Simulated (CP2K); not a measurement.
# C2H6Al (SMILES [CH3][Al][CH3]) at GFN1-xTB

What is the vertical electron affinity of C2H6Al at GFN1-xTB? 

The calculation is run with CP2K 2026.2.

2 further runs of the same task are left out: 2 set aside as unsound or not needed.

## 1. The molecule

C2H6Al has 9 atoms, charge 0, and is taken as a doublet. As SMILES, `[CH3][Al][CH3]`. The coordinates come from a PBE0-D4/def2-TZVP relaxation.

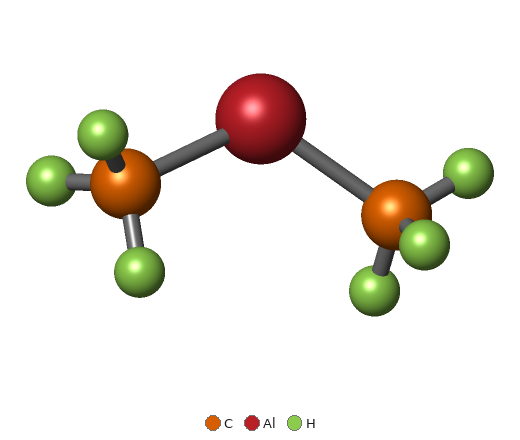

Viewed from a chosen angle; carbon orange, aluminium red, hydrogen green.

## 2. The energy at GFN1-xTB

molecule.xyz reads:

```xyz
9

C     -0.810700     1.130600    -0.941500
Al     0.731000     0.705500     0.211900
C      0.877300    -1.111400     0.957800
H     -1.467800     0.264500    -1.069000
H     -0.481900     1.460900    -1.931900
H     -1.401500     1.950000    -0.519700
H      0.915300    -1.838200     0.137400
H     -0.021800    -1.337900     1.543500
H      1.748700    -1.270300     1.594400
```

gas.inp reads:

```
&GLOBAL
  PROJECT gas
  RUN_TYPE ENERGY
  PRINT_LEVEL MEDIUM
&END GLOBAL
&FORCE_EVAL
  METHOD Quickstep
  &DFT
    CHARGE 0
    MULTIPLICITY 2
    SPIN_POLARIZED T
    &QS
      METHOD XTB
      EPS_DEFAULT 1.0E-10
      &XTB
        GFN_TYPE 1
        CHECK_ATOMIC_CHARGES F
      &END XTB
    &END QS
    &POISSON
      PERIODIC NONE
      POISSON_SOLVER ANALYTIC
    &END POISSON
    &SCF
      SCF_GUESS ATOMIC
      EPS_SCF 1.0E-06
      MAX_SCF 40
      &OT ON
        MINIMIZER DIIS
        PRECONDITIONER FULL_ALL
      &END OT
      &OUTER_SCF
        EPS_SCF 1.0E-06
        MAX_SCF 8
      &END OUTER_SCF
    &END SCF
    &PRINT
      &MOMENTS
        PERIODIC F
        REFERENCE COM
        MAX_MOMENT 1
      &END MOMENTS
      &MO_CUBES
        NLUMO 5
        NHOMO -1
        WRITE_CUBE F
      &END MO_CUBES
      &HIRSHFELD OFF
      &END HIRSHFELD
    &END PRINT
  &END DFT
  &SUBSYS
    &CELL
      ABC [angstrom] 19.2 19.8 19.5
      PERIODIC NONE
    &END CELL
    &TOPOLOGY
      COORD_FILE_NAME molecule.xyz
      COORD_FILE_FORMAT XYZ
      &CENTER_COORDINATES
      &END CENTER_COORDINATES
    &END TOPOLOGY
  &END SUBSYS
&END FORCE_EVAL
```

Launch:

```sh
$ OMP_NUM_THREADS=1 cp2k.psmp -i gas.inp -o gas.out
```

Log:

```text
CP2K| version string:                                       CP2K version 2026.2
[...]
 GLOBAL| Method name                                                        CP2K
[...]
 GLOBAL| Run type                                                         ENERGY
[...]
                             - Atoms:                                          9
[...]
                             - Spherical basis functions:                     29
[...]
 Number of electrons:                                                          9
[...]
     1 OT DIIS     0.15E+00    0.1     0.01259649        -8.6486649415 -8.65E+00
[...]
     9 OT DIIS     0.15E+00    0.0     0.00000036        -8.6573627482 -9.72E-11
  *** SCF run converged in     9 steps ***
[...]
 TB_DIPOLE| Moment [Debye]          0.52894959       0.51892408       0.15728359
 TB_DIPOLE| Derivative [a.u.]       0.00000000       0.00000000       0.00000000
[...]
 ENERGY| Total FORCE_EVAL ( QS ) energy [hartree]             -8.657362748219649
[...]
```

It took 2.1 s on 1 thread of Intel Xeon at 2.50GHz (Skylake/Cascade Lake), shared host; peak memory 0.2 GiB.

## 3. The singlet anion

molecule.xyz is that of step 2.

qs.inp reads:

```
&GLOBAL
    PROJECT qs
    RUN_TYPE ENERGY
    PRINT_LEVEL MEDIUM
&END GLOBAL

&FORCE_EVAL
    METHOD QS
    &DFT
        CHARGE -1
        MULTIPLICITY 1
        &QS
            METHOD XTB
            EPS_DEFAULT 1.0E-10
            &XTB
                GFN_TYPE 1
                CHECK_ATOMIC_CHARGES F
            &END XTB
        &END QS
        &POISSON
            PERIODIC NONE
            POISSON_SOLVER ANALYTIC
        &END POISSON
        &SCF
            SCF_GUESS ATOMIC
            EPS_SCF 1.0E-06
            MAX_SCF 40
            &OT ON
                MINIMIZER DIIS
                PRECONDITIONER FULL_ALL
            &END OT
            &OUTER_SCF
                EPS_SCF 1.0E-06
                MAX_SCF 8
            &END OUTER_SCF
        &END SCF
        &PRINT
            &MOMENTS
                PERIODIC F
                REFERENCE COM
                MAX_MOMENT 1
            &END MOMENTS
            &MO_CUBES
                NLUMO 5
                NHOMO -1
                WRITE_CUBE F
            &END MO_CUBES
            &HIRSHFELD OFF
            &END HIRSHFELD
        &END PRINT
    &END DFT
    &SUBSYS
        &CELL
            ABC [angstrom] 19.2 19.8 19.5
            PERIODIC NONE
        &END CELL
        &TOPOLOGY
            COORD_FILE_NAME molecule.xyz
            COORD_FILE_FORMAT XYZ
            &CENTER_COORDINATES
            &END CENTER_COORDINATES
        &END TOPOLOGY
    &END SUBSYS
&END FORCE_EVAL
```

Launch:

```sh
$ OMP_NUM_THREADS=1 cp2k.psmp -i qs.inp > qs.out 2>&1
```

Log:

```text
CP2K| version string:                                       CP2K version 2026.2
[...]
 GLOBAL| Method name                                                        CP2K
[...]
 GLOBAL| Run type                                                         ENERGY
[...]
                             - Atoms:                                          9
[...]
                             - Spherical basis functions:                     29
[...]
 Number of electrons:                                                         18
[...]
     1 OT DIIS     0.15E+00    0.0     0.02287190        -8.8375675164 -8.84E+00
[...]
     7 OT DIIS     0.15E+00    0.0     0.00000058        -8.8543413933 -5.03E-09
  *** SCF run converged in     7 steps ***
[...]
 TB_DIPOLE| Moment [Debye]          0.43993514       0.42727492       0.13216196
 TB_DIPOLE| Derivative [a.u.]       0.00000000       0.00000000       0.00000000
[...]
 ENERGY| Total FORCE_EVAL ( QS ) energy [hartree]             -8.854341393265257
[...]
```

Run time: 1.9 s. Hardware: 1 thread of Intel Xeon at 2.50GHz (Skylake/Cascade Lake), shared host; peak memory 0.2 GiB.

## 4. Outcome

Level: GFN1-xTB.

| quantity | value |
| --- | --- |
| doublet C2H6Al: total energy | -8.65736 Eh |
| doublet C2H6Al: dipole moment (from atomic charges alone) | 0.76 D |
| doublet C2H6Al: HOMO energy (highest over α and β) | -8.31 eV |
| doublet C2H6Al: dispersion energy | -5.61 kJ/mol |
| singlet anion: total energy | -8.85434 Eh |
| singlet anion: HOMO energy | -2.57 eV |
| singlet anion: dispersion energy | -5.61 kJ/mol |
| vertical electron affinity (to the singlet anion) | 5.360 eV |

**Reading.** At fixed nuclei the extra electron is bound by 5.36 eV (517 kJ/mol). A minimal valence basis can't be trusted even for the sign of an electron affinity. xTB total energies overstate such differences by several eV unless an empirical shift is taken off; none is applied here. The dipole (doublet C2H6Al) comes from point charges on the atoms alone, without atomic dipoles, so it is partial.
